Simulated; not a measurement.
**Single-point calculation, with input and output: YbSb**

YbSb (Fm-3m, 2 atoms in the cell), computed with DFT PBE+U, scalar-relativistic, plane waves, PAW, Ueff = 6 eV on Yb f, spin-polarised.

It belongs to a series of runs on one base structure; here: coarse mesh, to find the state of the open shells.

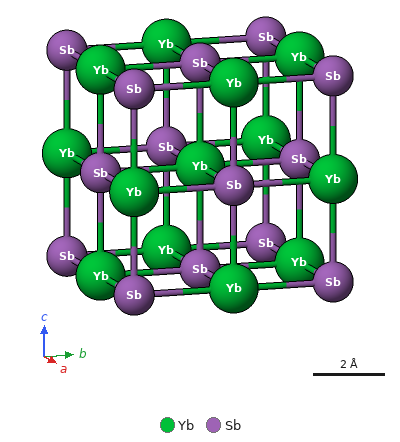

The input geometry (ball-and-stick view of the cell 4 times as large as that of the calculation, set on its symmetry axes, seen slightly off an axis). Near neighbours in the crystal (not all of them lie inside the picture): Yb has 6 Sb at 2.96 Å; Sb has 6 Yb at 2.96 Å.

## The input
```yaml
crystal:
  lattice:
    - [0.0, 2.9609988716, 2.9609988716]
    - [2.9609988716, 0.0, 2.9609988716]
    - [2.9609988716, 2.9609988716, 0.0]
  atoms:
    - { symbol: Yb, position: [0.5, 0.5, 0.5], spin: 1.0 }
    - { symbol: Sb, position: [0.0, 0.0, 0.0] }
basis:
  ecutwfc: 420
  ecutrho_ratio: 4
kpoints:
  mp_grid: { grid: [4, 4, 4] }
hamiltonian:
  xc: pbe
  hubbard: { sites: [{ species: Yb, l: f, u_eff: 6.0 }] }
scf:
  occupations: { method: gaussian, width: 0.05 }
output:
  forces: true
  stress: true
  eigenvalues: true
  populations: true
  hubbard: { sites: [{ species: Yb, l: f }] }
magnetization:
  spin_polarized: true
```

Run on 4 threads of Arm Neoverse V2, 24 GiB of memory available, shared host.

Run as:
```bash
dft run input.yaml --threads 4 --pin off --max-ram 6144MiB --backend cpu --events-out ev --progress --plain --runs-dir out
```

## Output
```
Yb: projections on atomic orbitals take those of the free atom [Kr 4d10] 4f14 5s2 5p6 5d0 6s2, of charge +0.00 (hamiltonian.pseudopotentials.projection_atoms); the dataset's partial waves leave at most 1.5e-4 of an orbital's norm unspanned inside its sphere
Sb: projections on atomic orbitals take those of the free atom [Kr] 4d10 5s2 5p3, of charge +0.00 (hamiltonian.pseudopotentials.projection_atoms); the dataset's partial waves leave at most 3.6e-6 of an orbital's norm unspanned inside its sphere
Engine: dft, aarch64-unknown-linux-gnu
Pseudopotentials: kind: paw
Pseudopotential: Yb, paw, valence charge 24, recommended cutoff 420 eV (normal), Yb.paw
Pseudopotential: Sb, paw, valence charge 15, recommended cutoff 420 eV (normal), Sb.paw
Functional definition: PBE
  parameter kappa = 0.804
  parameter beta = 0.06672455060314922
  exchange = pbe_x(kappa = kappa, mu = beta*pi^2/3)
  correlation = pbe_c(beta = beta)
Crystal: 2 atoms, lattice volume = 51.921 Å³
Basis set: ecut = 420 eV, 965 PW (Γ), exchange–correlation on 60×60×60 points (8 copies of the dense FFT grid, shifted against one another)
Bands: 26, of which v1, the nominal top of the filled ones, is band 20 counted from 1 (19 counted from 0)
Symmetry: 48 space group operations
Space group: Fm-3m (ITA 225), of the structure as read, at distance tolerance 3.7e-5 Å
Magnetic group: BNS 225.116 (UNI 1618), of the structure as read, at distance tolerance 3.7e-5 Å
k-points: 8 of 64
Non-local potential: Yb, projectors of the file, l = 0: 3, l = 1: 2, l = 2: 2, l = 3: 3
Non-local potential: Sb, projectors of the file, l = 0: 2, l = 1: 2, l = 2: 2, l = 3: 2
PAW form: soft (Blöchl's): semilocal exchange-correlation on the pseudo side does not see the compensation charge
PAW one-centre angular grid: Yb, 590 points (default); XC on 64 Gauss nodes
PAW one-centre angular grid: Sb, 590 points (default); XC on 64 Gauss nodes
Initial density: superposition of atomic densities (chi_scale 0.1, normalization cell)
Initial wavefunctions: pseudopotential atomic-orbital guess
Functional: x = pbe(κ = 0.804, μ = 0.2195149727645171), c = pbe(β = 0.06672455060314922)
iter 1 solved again at ethr=1.12e-3 eV; its pass at ethr=3.10e-3 eV (dr2=4.35e-1 eV) is discarded
SCF iter   1: F=—  HF=-20279.404887 eV  |F-HF|=—  |Δ(HF+E_count)|=         —  Δρ=4.60e-2 (↑4.60e-2 ↓3.09e-2)  dr2=2.97e0  dr2_m=3.02e-2  M=0.906 μB ∫|m|=0.906 μB  β_m=0.30  ethr=1.12e-3  ⟨swp⟩=1.5  Hψ=2457  notcnv=0
preconditioner: auto → none  [insulator: Δε(μ)=0.176 eV  Ē_g=17.930 eV  σ=0.050 eV  W_gap=0.84  n_scr=14 (ndim 8)  ℏωp=31.3 eV  f_vac=0.000  D(μ)=1.31/eV (n_scr^D=14)  ε∞_Penn≈4.1]
SCF iter   2: F=—  HF=-20279.582985 eV  |F-HF|=—  |Δ(HF+E_count)|=   1.78e-1  Δρ=1.60e-2 (↑1.60e-2 ↓1.55e-2)  dr2=8.68e-2  dr2_m=8.25e-2  M=0.804 μB ∫|m|=0.804 μB  β_m=0.29  ethr=1.12e-3  ⟨swp⟩=3.2  Hψ=1088  notcnv=0
SCF iter   3: F=—  HF=-20279.588290 eV  |F-HF|=—  |Δ(HF+E_count)|=   5.30e-3  Δρ=1.47e-2 (↑1.47e-2 ↓8.63e-3)  dr2=5.10e-2  dr2_m=4.70e-2  M=0.819 μB ∫|m|=0.819 μB  β_m=0.51  ethr=2.23e-4  ⟨swp⟩=2.7  Hψ=992  notcnv=0
SCF iter   4: F=—  HF=-20279.531996 eV  |F-HF|=—  |Δ(HF+E_count)|=   5.63e-2  Δρ=1.55e-2 (↑3.53e-3 ↓1.55e-2)  dr2=1.74e-1  dr2_m=2.00e-2  M=0.970 μB ∫|m|=0.970 μB  β_m=0.40  ethr=1.31e-4  ⟨swp⟩=2.0  Hψ=938  notcnv=0
SCF iter   5: F=—  HF=-20279.592535 eV  |F-HF|=—  |Δ(HF+E_count)|=   6.05e-2  Δρ=7.07e-3 (↑1.38e-3 ↓7.07e-3)  dr2=2.14e-2  dr2_m=5.84e-3  M=0.953 μB ∫|m|=0.953 μB  β_m=0.62  ethr=1.31e-4  ⟨swp⟩=2.9  Hψ=793  notcnv=0
SCF iter   6: F=—  HF=-20279.584168 eV  |F-HF|=—  |Δ(HF+E_count)|=   8.37e-3  Δρ=2.92e-3 (↑8.81e-4 ↓2.92e-3)  dr2=1.00e-2  dr2_m=7.98e-4  M=0.997 μB ∫|m|=0.997 μB  β_m=0.58  ethr=5.48e-5  ⟨swp⟩=2.9  Hψ=1140  notcnv=0
SCF iter   7: F=—  HF=-20279.586783 eV  |F-HF|=—  |Δ(HF+E_count)|=   2.62e-3  Δρ=2.43e-3 (↑1.86e-4 ↓2.43e-3)  dr2=3.25e-3  dr2_m=6.65e-4  M=0.994 μB ∫|m|=0.994 μB  β_m=0.75  ethr=2.57e-5  ⟨swp⟩=2.3  Hψ=682  notcnv=0
SCF iter   8: F=—  HF=-20279.592834 eV  |F-HF|=—  |Δ(HF+E_count)|=   6.05e-3  Δρ=5.97e-4 (↑1.25e-4 ↓5.97e-4)  dr2=1.53e-4  dr2_m=5.28e-5  M=0.990 μB ∫|m|=0.990 μB  β_m=0.80  ethr=8.34e-6  ⟨swp⟩=2.1  Hψ=767  notcnv=0
SCF iter   9: F=—  HF=-20279.596417 eV  |F-HF|=—  |Δ(HF+E_count)|=   3.58e-3  Δρ=7.58e-4 (↑6.42e-5 ↓7.58e-4)  dr2=2.80e-4  dr2_m=7.00e-5  M=0.987 μB ∫|m|=0.987 μB  β_m=0.80  ethr=3.91e-7  ⟨swp⟩=2.1  Hψ=701  notcnv=0
SCF iter  10: F=—  HF=-20279.078185 eV  |F-HF|=—  |Δ(HF+E_count)|=         —  Δρ=1.12e-1 (↑5.83e-2 ↓1.12e-1)  dr2=1.55e0  dr2_m=3.46e0  M=-0.350 μB ∫|m|=0.403 μB  β_m=0.80  ethr=3.91e-7  ⟨swp⟩=2.2  Hψ=746  notcnv=0
Mixer restart at iter 10: flushing history
SCF iter  11: F=—  HF=-20281.977941 eV  |F-HF|=—  |Δ(HF+E_count)|=    2.90e0  Δρ=7.15e-2 (↑7.15e-2 ↓2.16e-2)  dr2=4.07e0  dr2_m=3.25e-1  M=-0.533 μB ∫|m|=0.545 μB  β_m=0.77  ethr=3.91e-7  ⟨swp⟩=7.4  Hψ=2390  notcnv=0
SCF iter  12: F=—  HF=-20285.418475 eV  |F-HF|=—  |Δ(HF+E_count)|=    3.44e0  Δρ=9.65e-2 (↑9.65e-2 ↓5.49e-2)  dr2=1.04e1  dr2_m=2.16e-1  M=-0.064 μB ∫|m|=0.066 μB  β_m=0.53  ethr=3.91e-7  ⟨swp⟩=6.4  Hψ=2293  notcnv=0
SCF iter  13: F=—  HF=-20280.081717 eV  |F-HF|=—  |Δ(HF+E_count)|=    5.34e0  Δρ=2.50e-2 (↑2.50e-2 ↓8.39e-3)  dr2=4.89e-1  dr2_m=3.47e-2  M=-0.169 μB ∫|m|=0.189 μB  β_m=0.76  ethr=3.91e-7  ⟨swp⟩=6.1  Hψ=2187  notcnv=0
SCF iter  14: F=—  HF=-20280.120286 eV  |F-HF|=—  |Δ(HF+E_count)|=   3.86e-2  Δρ=1.65e-2 (↑1.65e-2 ↓1.50e-3)  dr2=1.35e-1  dr2_m=3.05e-2  M=-0.156 μB ∫|m|=0.166 μB  β_m=0.88  ethr=3.91e-7  ⟨swp⟩=5.2  Hψ=1758  notcnv=0
SCF iter  15: F=—  HF=-20280.217038 eV  |F-HF|=—  |Δ(HF+E_count)|=   9.68e-2  Δρ=8.55e-3 (↑8.55e-3 ↓2.75e-3)  dr2=5.44e-2  dr2_m=4.08e-3  M=-0.155 μB ∫|m|=0.157 μB  β_m=0.89  ethr=3.91e-7  ⟨swp⟩=5.4  Hψ=1706  notcnv=0
SCF iter  16: F=—  HF=-20280.223041 eV  |F-HF|=—  |Δ(HF+E_count)|=   6.00e-3  Δρ=4.87e-3 (↑4.87e-3 ↓1.19e-3)  dr2=6.20e-3  dr2_m=4.25e-3  M=-0.153 μB ∫|m|=0.154 μB  β_m=0.76  ethr=3.91e-7  ⟨swp⟩=5.4  Hψ=1722  notcnv=0
SCF iter  17: F=—  HF=-20280.229136 eV  |F-HF|=—  |Δ(HF+E_count)|=   6.10e-3  Δρ=2.44e-3 (↑6.63e-4 ↓2.44e-3)  dr2=1.54e-3  dr2_m=1.12e-3  M=-0.117 μB ∫|m|=0.117 μB  β_m=0.66  ethr=3.91e-7  ⟨swp⟩=3.4  Hψ=1167  notcnv=0
SCF iter  18: F=—  HF=-20280.229880 eV  |F-HF|=—  |Δ(HF+E_count)|=   7.44e-4  Δρ=1.62e-3 (↑9.70e-4 ↓1.62e-3)  dr2=2.20e-4  dr2_m=7.95e-4  M=-0.113 μB ∫|m|=0.114 μB  β_m=0.83  ethr=3.91e-7  ⟨swp⟩=3.0  Hψ=901  notcnv=0
SCF iter  19: F=—  HF=-20280.230082 eV  |F-HF|=—  |Δ(HF+E_count)|=   2.01e-4  Δρ=3.84e-4 (↑2.28e-4 ↓3.84e-4)  dr2=1.13e-5  dr2_m=4.44e-5  M=-0.109 μB ∫|m|=0.110 μB  β_m=0.88  ethr=3.91e-7  ⟨swp⟩=2.7  Hψ=776  notcnv=0
Initial density: handed on by an earlier stage of this run
iter 1 solved again at ethr=8.56e-8 eV; its pass at ethr=2.56e-6 eV (dr2=3.34e-5 eV) is discarded
SCF iter   1: F=—  HF=-20280.230322 eV  |F-HF|=—  |Δ(HF+E_count)|=         —  Δρ=6.01e-4 (↑3.02e-4 ↓6.01e-4)  dr2=3.89e-4  dr2_m=1.20e-5  M=-0.113 μB ∫|m|=0.113 μB  ethr=8.56e-8  ⟨swp⟩=1.8  Hψ=3381  notcnv=0
iteration 1: the SCF starts in the orbital order of the open f shells that the search before it chose, by its bands or by converging an SCF in each of two, with that order's moments; the next order that was found lies 477 meV higher
preconditioner: auto → Kerker (q_TF=auto, 2.601 Å⁻¹)  [metal: Δε(μ)=0.050 eV  Ē_g=17.738 eV  σ=0.050 eV  W_gap=0.47  n_scr=14 (ndim 8)  ℏωp=31.3 eV  f_vac=0.000  D(μ)=4.12/eV (n_scr^D=58)]
spin=Collinear: Kerker preconditioning applied to the charge; magnetization (m = ρ↑ − ρ↓) channel mixes plain (no charge-response kernel on spin).
SCF iter   2: F=—  HF=-20280.232313 eV  |F-HF|=—  |Δ(HF+E_count)|=   1.99e-3  Δρ=2.12e-3 (↑2.12e-3 ↓1.93e-3)  dr2=7.85e-3  dr2_m=4.59e-6  M=-0.112 μB ∫|m|=0.112 μB  β_m=0.30  ethr=8.56e-8  ⟨swp⟩=4.0  Hψ=1117  notcnv=0
SCF iter   3: F=—  HF=-20280.231096 eV  |F-HF|=—  |Δ(HF+E_count)|=   1.22e-3  Δρ=1.04e-3 (↑1.04e-3 ↓9.49e-4)  dr2=1.40e-3  dr2_m=1.35e-6  M=-0.111 μB ∫|m|=0.112 μB  β_m=0.24  ethr=8.56e-8  ⟨swp⟩=4.2  Hψ=1147  notcnv=0
SCF iter   4: F=—  HF=-20280.230338 eV  |F-HF|=—  |Δ(HF+E_count)|=   7.58e-4  Δρ=2.15e-4 (↑2.15e-4 ↓2.03e-4)  dr2=1.61e-4  dr2_m=1.46e-7  M=-0.111 μB ∫|m|=0.112 μB  β_m=0.48  ethr=8.56e-8  ⟨swp⟩=3.2  Hψ=1021  notcnv=0
SCF iter   5: F=—  HF=-20280.230290 eV  |F-HF|=—  |Δ(HF+E_count)|=   4.79e-5  Δρ=1.50e-4 (↑1.50e-4 ↓1.36e-4)  dr2=2.26e-5  dr2_m=8.74e-8  M=-0.110 μB ∫|m|=0.111 μB  β_m=0.74  ethr=8.56e-8  ⟨swp⟩=3.0  Hψ=841  notcnv=0
SCF iter   6: F=—  HF=-20280.230295 eV  |F-HF|=—  |Δ(HF+E_count)|=   4.80e-6  Δρ=6.56e-5 (↑6.56e-5 ↓6.36e-5)  dr2=4.63e-6  dr2_m=4.36e-8  M=-0.110 μB ∫|m|=0.110 μB  β_m=0.87  ethr=5.80e-8  ⟨swp⟩=2.0  Hψ=559  notcnv=0
SCF iter   7: F=—  HF=-20280.230295 eV  |F-HF|=—  |Δ(HF+E_count)|=   8.01e-7  Δρ=1.05e-5 (↑1.05e-5 ↓8.77e-6)  dr2=1.70e-7  dr2_m=2.53e-8  M=-0.109 μB ∫|m|=0.109 μB  β_m=0.93  ethr=1.19e-8  ⟨swp⟩=2.2  Hψ=636  notcnv=0
iter 8 did not close the SCF: its close was put off for a magnetic moment that had not settled (scf_convergence_deferred on its scf_iter line)
SCF iter   8: F=-20280.230295 eV  HF=-20280.230295 eV  |F-HF|=1.61e-8  |Δ(HF+E_count)|=   4.69e-8  Δρ=5.65e-6 (↑5.24e-6 ↓5.65e-6)  dr2=6.18e-9  dr2_m=1.25e-8  M=-0.108 μB ∫|m|=0.109 μB  β_m=0.97  ethr=2.56e-10  ⟨swp⟩=8.3  Hψ=2044  notcnv=0
iter 9 did not close the SCF: its close was put off for a magnetic moment that had not settled (scf_convergence_deferred on its scf_iter line)
SCF iter   9: F=-20280.230295 eV  HF=-20280.230295 eV  |F-HF|=3.93e-9  |Δ(HF+E_count)|=   5.02e-8  Δρ=3.94e-6 (↑3.35e-6 ↓3.94e-6)  dr2=4.40e-9  dr2_m=5.36e-9  M=-0.108 μB ∫|m|=0.108 μB  β_m=0.98  ethr=1.58e-11  ⟨swp⟩=2.9  Hψ=1598  notcnv=0
iter 10 did not close the SCF: its close was put off for a magnetic moment that had not settled (scf_convergence_deferred on its scf_iter line)
SCF iter  10: F=-20280.230296 eV  HF=-20280.230296 eV  |F-HF|=3.57e-10  |Δ(HF+E_count)|=   3.22e-8  Δρ=1.21e-6 (↑1.21e-6 ↓1.14e-6)  dr2=9.27e-10  dr2_m=4.09e-10  M=-0.107 μB ∫|m|=0.108 μB  β_m=0.99  ethr=1.13e-11  ⟨swp⟩=2.9  Hψ=1532  notcnv=0
SCF iter  11: F=-20280.230296 eV  HF=-20280.230296 eV  |F-HF|=7.28e-12  |Δ(HF+E_count)|=   2.58e-9  Δρ=3.39e-7 (↑2.45e-7 ↓3.39e-7)  dr2=1.99e-10  dr2_m=1.26e-11  M=-0.107 μB ∫|m|=0.108 μB  ethr=2.38e-12  ⟨swp⟩=2.2  Hψ=1417  notcnv=0
SCF 1 converged in 11 iterations: F = -20280.230296 eV  dr2 = 1.99e-10
  greatest PAW one-centre occupation: 0.996 electrons in one spin orbital (limit 2), on the Yb atom at site 0 (counted from 0), in its partial waves of l = 0
SCF converged after 30 iterations (19 of them in the search for the orbital order of the open f shells)
Magnetization: -0.1071 μB (19.4465 up, 19.5535 down)
Absolute magnetization: 0.1077 μB (∫|ρ↑−ρ↓|, with the PAW one-centre terms)
Spin contamination: 0.0000 ħ² per cell (⟨S²⟩ above its minimum at these occupations)
Per-site moments (μB) at R_I (Å): [(-0.025686667214312453, 1.2214120345350001), (-0.041569239001704894, 1.2214120345350001)]
Free energy (F): -20280.230296 eV
Harris-Foulkes:  -20280.230296 eV  (|F-HF|=7.28e-12)
Internal energy: -20280.225245 eV  (E = F + TS)
E sigma→0 (E₀):  -20280.227770 eV
Entropy (-TS):   -0.005050 eV (-2.525 meV/atom)
Fermi energy:    12.617627 eV
--- Per-component energies (eV) ---
  E_band       = -67.009870
  E_kinetic    = 570.671803
  E_local      = -7396.609307  (includes V_loc(G=0)·N_el)
  E_nonlocal   = 916.154522
  E_hartree    = 3286.172647
  E_xc         = -305.158373
  E_vxc        = -304.300732  (∫ρ·V_xc dr)
  E_hubbard    = 0.403588  (on-site DFT+U / exact-exchange correction)
  E_vhub       = -40.783743  (the Hubbard potential's part of the band-sum identity)
  E_paw        = -11933.046551  (= ΣΔE_a)
  E_vpaw       = -384.488508  (= ΣTr[D̂ρ^β])
  E_aug_tail   = 0.000002  (compensation charges beyond the density's cutoff)
  E_ewald      = -5418.813575
  E_smearing   = -0.005050  (= −TS)
  E_closure    = 0.000000  (closes the sum)
  Σ components = -20280.230296   (vs F -20280.230296, Δ=0.00e0)
--- Forces (eV/Å), atoms counted from 1 ---
  atom   1  Yb     0.00000000    -0.00000000    -0.00000000
  atom   2  Sb    -0.00000000     0.00000000    -0.00000000
  max |Σ_I F_I| component: 1.18e-28 eV/Å
--- Stress (GPa, compression-positive) ---
       11.619852       0.000000       0.000000
        0.000000      11.619852      -0.000000
       -0.000000      -0.000000      11.619852
  P = ⅓ Tr σ = 11.6199 GPa (116.199 kbar)
--- Band table (eV; the first three rows and the last of 16) ---
  k-point 0 ↑: bands = ["-37.1749", "-15.2968", "-15.2968", "-15.2593", "-15.2593", "-15.2593", "-9.6689", "-9.6689", "-9.6689", "2.5674", "10.9931", "10.9931", "10.9931", "11.0728", "11.1949", "11.1949", "11.1949", "14.5032", "14.5032", "14.5032", "15.3972", "15.3972", "15.3972", "16.5278", "16.5278", "17.9945"]
  k-point 1 ↑: bands = ["-37.1731", "-15.3032", "-15.3032", "-15.2590", "-15.2569", "-15.2569", "-9.7504", "-9.6599", "-9.6599", "3.3449", "10.3780", "11.0458", "11.0458", "11.0998", "11.1547", "11.1547", "11.1969", "11.6121", "12.6633", "12.6633", "16.0245", "16.4626", "16.4626", "19.3108", "19.3108", "20.5128"]
  k-point 2 ↑: bands = ["-37.1713", "-15.3099", "-15.3099", "-15.2588", "-15.2543", "-15.2543", "-9.8289", "-9.6510", "-9.6510", "4.5060", "8.4586", "11.1083", "11.1145", "11.1145", "11.1989", "11.2261", "11.2261", "11.2338", "11.6417", "11.6417", "17.1888", "17.9691", "18.1924", "18.1924", "20.2081", "20.2081"]
  k-point 7 ↓: bands = ["-37.1805", "-15.3117", "-15.3028", "-15.2644", "-15.2644", "-15.2575", "-9.7700", "-9.7700", "-9.7189", "4.3470", "10.4524", "10.5911", "10.5911", "11.1570", "11.1570", "11.1694", "11.1823", "11.1823", "11.2086", "11.4908", "16.8466", "16.8466", "17.0746", "19.3414", "19.7698", "22.1524"]
Occupation matrices written to [file]
--- Löwdin populations: 2 sites ---
  site symbol       q [e]    m [muB]
     0     Yb     24.3300    -0.0456
     1     Sb     14.6384    -0.0613
  spilling = 0.000810 (of n_electrons = 39.000000)
--- Occupation matrices: 1 shell (run DFT+U table (all-electron-ortho-atomic); ε = 6.14e-5) ---
  Yb0 f_4F: site group Oh (m-3m)
  Yb0 f_4F up     Tr n = 6.9273  λ = 0.982 0.982 0.982 0.994 0.994 0.994 0.998  [3× z3 0.33 (T1u 1.00) T1u(1.00) | 3× z(x2-y2) 0.33 (T2u 1.00) T2u(1.00) | xyz 1.00 (A2u 1.00) A2u(1.00)]
  Yb0 f_4F dn     Tr n = 6.9363  λ = 0.985 0.985 0.985 0.994 0.994 0.994 0.998  [3× z3 0.33 (T1u 1.00) T1u(1.00) | 3× z(x2-y2) 0.33 (T2u 1.00) T2u(1.00) | xyz 1.00 (A2u 1.00) A2u(1.00)]
  Tr n, λ and their labels are of the run-group-symmetrised matrices; stabiliser: 48 of 96 elements of G0×{1,Θ} (closed), max defect 5.8e-15 at τ = 1.3e-5
```

## File populations.tsv
```
# site	symbol	l	j	q_up	q_dn
# orbitals = lowdin
# n_electrons = 39.000000
# spilling = 0.000810
# projection_atom_Yb: [Kr 4d10] 4f14 5s2 5p6 5d0 6s2
# projection_atom_Sb: [Kr] 4d10 5s2 5p3
0	Yb	0_5S	-	0.982834	0.982841
0	Yb	0_6S	-	0.199911	0.199574
0	Yb	1_5P	-	2.988530	2.988787
0	Yb	2_5D	-	1.032007	1.069818
0	Yb	3_4F	-	6.938919	6.946815
1	Sb	0_5S	-	0.665886	0.665954
1	Sb	1_5P	-	1.629075	1.690295
1	Sb	2_4D	-	4.993549	4.993598
```

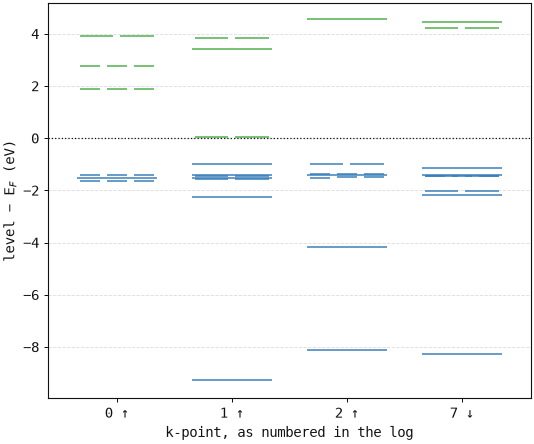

Kohn–Sham levels near the Fermi level (dotted) at the few k-points that the log prints; levels within 0.02 eV of each other stand side by side. The system is metallic on the full mesh.

## Key numbers

```csv
quantity,value
outcome,converged
space group (tolerance 0.01 Å),Fm-3m (225)
electrons treated,39
free energy,−20280.2303 eV
Fermi energy,12.618 eV
gap on the k-point mesh,none (metallic)
net moment of the cell,−0.11 μB
integrated absolute moment,0.11 μB
pressure,11.62 GPa
largest force (length of the vector),under 0.001 eV/Å
wall time,6.5 s (CPU time 20 s)
peak memory,0.36 GiB
```

## Notes

DFT+U on an f shell has many self-consistent states, and spin–orbit coupling is left out here. The cell is under a pressure of 11.6 GPa at this level, so it is not at its equilibrium volume.
